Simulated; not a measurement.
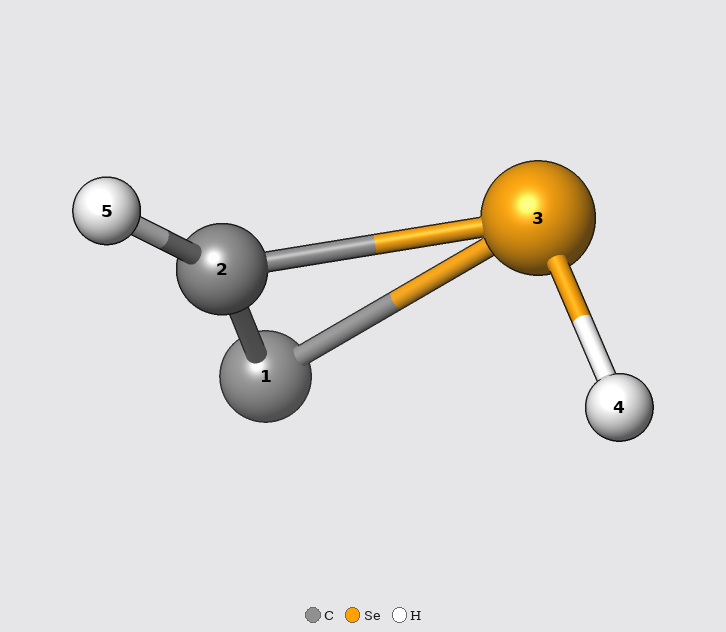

Numbered structure. The geometry was computed by an optimisation with PBE-D4/def2-SVP. No frequency run is at hand to confirm it as a minimum.

Estimate the angles C2–C1–Se3, C1–C2–Se3, C1–C2–H5, Se3–C2–H5, C1–Se3–C2, C1–Se3–H4, C2–Se3–H4.

| angle | degrees |
| --- | --- |
| C2–C1–Se3 | 63.3 |
| C1–C2–Se3 | 79.6 |
| C1–C2–H5 | 151.3 |
| Se3–C2–H5 | 129.1 |
| C1–Se3–C2 | 37.1 |
| C1–Se3–H4 | 99.2 |
| C2–Se3–H4 | 99.3 |

The run behind this (5 atoms in its input) took 55 s on 2 threads of Intel Xeon at 2.5 GHz. The host was shared with other jobs. The program was a development build.
